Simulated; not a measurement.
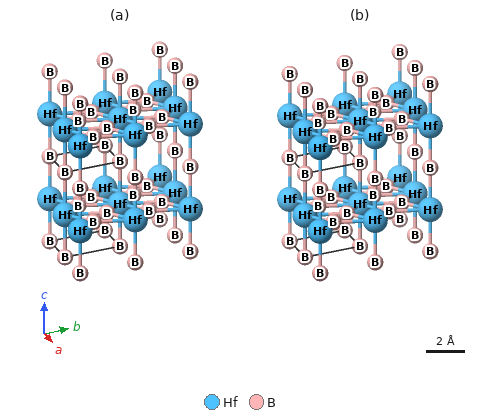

The structure of crystalline HfB3 (a generated structure, set up in P6/mmm) before (left) and after (right) a relaxation, at one scale.

A ball-and-stick model of the cell of the calculation, repeated 2 × 2 × 2 with one cell outlined, seen from a free direction.

All numbers below come from DFT PBE, scalar-relativistic, plane waves, PAW; settings changed.

Input
```yaml
crystal:
  lattice:
    - [3.9956022264, 0.0, 0.0]
    - [-1.9978011132, 3.4602930315, 0.0]
    - [0.0, 0.0, 4.6971649954]
  atoms:
    - { symbol: Hf, position: [0.0, 0.0, 0.5] }
    - { symbol: B, position: [0.3333333333, 0.6666666667, 0.5] }
    - { symbol: B, position: [0.6666666667, 0.3333333333, 0.5] }
    - { symbol: B, position: [0.0, 0.0, 0.0] }
basis:
  ecutwfc: 420
kpoints:
  mp_grid: { grid: [12, 12, 10] }
hamiltonian:
  xc: pbe
scf:
  occupations: { method: gaussian, width: 0.1 }
  max_iter: 75
output:
  forces: true
  eigenvalues: true
  stress: true
relax:
  adjacent_minimum: "off"
  f_tol: 0.01
  max_steps: 2
  cell: { stress_tol: 0.05 }
```

Run as
```bash
dft run input.yaml --threads 1 --pin off --max-ram 2560MiB --backend cpu --events-out ev --progress --plain --runs-dir out
```

Describe what moved and what it gained.

Answer. The relaxation stopped without meeting its thresholds, so the last structure isn't shown to be converged. The input was poor on purpose: too few relaxation steps. After 1 geometry step the energy has fallen by 1.9 meV per atom. All forces vanish by symmetry, so only the cell relaxes. The pressure goes from −0.81 to −0.05 GPa. The atoms keep their places relative to the cell (all moves are under 0.005 Å). The volume changes by −1.5 %, with a = b 3.996 → 3.994 Å (0.0 %), c 4.697 → 4.632 Å (−1.4 %). Near-neighbour distances that change, for instance: Hf1–B4 2.349 → 2.316 Å. The space group stays P6/mmm (No. 191).

The run behind this (4 atoms in its input) lasted 17 s of wall time on one thread of Intel Xeon at 2.7 GHz, with a peak memory of 0.45 GiB. The host was shared, and the program was a development build.
